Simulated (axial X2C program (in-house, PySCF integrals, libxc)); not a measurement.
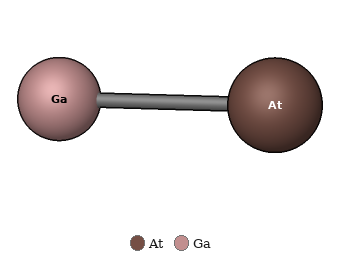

*The molecule at the reference distance of 2.873 Å.*

AtGa⁺: relativistic diatomic calculation

AtGa⁺, single determinant with Ω = 3/2. The distance is the PBE0 minimum at charge 1. Computed at this level: expectation values, HF and Kohn-Sham, two-component X2C with atomic mean-field Coulomb and Gaunt terms, At dyall-cv3z, Ga dyall-cv3z (cores contracted) (axial X2C program (in-house, PySCF integrals, libxc)).

**Output**
```
two-component X2C + atomic mean field  PBE0
basis functions 256  fitting functions 1444  grid points 5804
iter        total energy     max residual
   1     -24827.553327642     8.71e-05
   2     -24827.553327643     1.96e-05
   3     -24827.553327644     1.34e-06
converged
one-electron -34858.15809299  Coulomb 10065.64725227  exact exchange -122.25313003  xc functional -374.51435134  nuclear repulsion 485.34004552  atomic mean-field constant -23.61505107
```

**Expectation values by level of theory**

| quantity | PBE0 | HF | PBE50 | LDA | BHandHLYP |
| --- | --- | --- | --- | --- | --- |
| effective field for an electron dipole moment (GV/cm) | 3.91 | 7.93 | 4.88 | 2.91 | 3.89 |
| field gradient at the first nucleus (a.u.) | −6.48 | −7.70 | −6.72 | −6.37 | −7.07 |
| field gradient at the second nucleus (a.u.) | −1.35 | −1.12 | −1.27 | −1.47 | −1.27 |
| A∥/gI, first nucleus (MHz) | 834 | 422 | 723 | 1080 | 780 |
| A∥/gI, second nucleus (MHz) | 6.88 | 10.7 | 6.74 | 5.31 | 8.19 |

Each column comes from one determinant, in a basis with contracted cores. The levels disagree widely: the effective field runs from 2.91 to 7.93 GV/cm and A∥/gI at the first nucleus runs from 422 to 1080 MHz. They may not all have settled in the same state, and these values aren't reliable properties of the molecule.

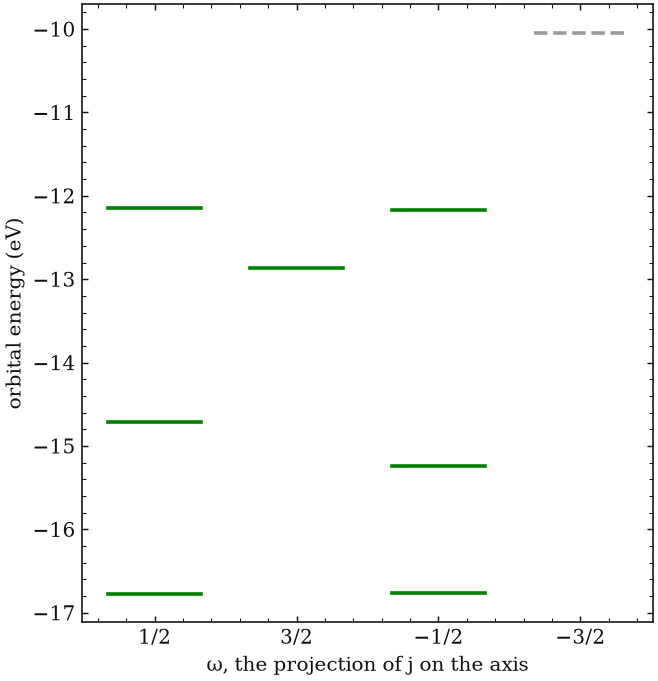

*Orbital energies (PBE0) near the frontier at 2.87 Å, filled (solid) and empty (dashed).*

The highest filled spinor (1/2; 66 % At p, 16 % Ga p) lies at −12.15 eV, the lowest empty one (−3/2; 90 % At p, 7 % Ga p) at −10.04 eV.

**Input file**
```
{"zs": [85, 31], "q": 1, "bas": ["dyall-cv3z", "dyall-cv3z"], "r0": 2.71, "levels": ["PBE0", "HF", "PBE50", "LDA", "BHandHLYP"], "nst": 3}
```

The line is the task of a batch: nuclear charges, charge, bases, the levels to run, a first guess of the distance and further settings. This report covers the levels named above. The log is that of the reference distance, started from orbitals converged before.

Launched within a batch (the task file carries these settings):
```bash
python <driver script> task.json out
```

**Key numbers**

| quantity | value |
| --- | --- |
| outcome | converged; the levels of theory disagree widely |
| hardware | 1 thread of Arm Neoverse V1, 24 GiB of memory available, shared host |
| wall time | 8.2 s |
| peak memory | 0.6 GiB |
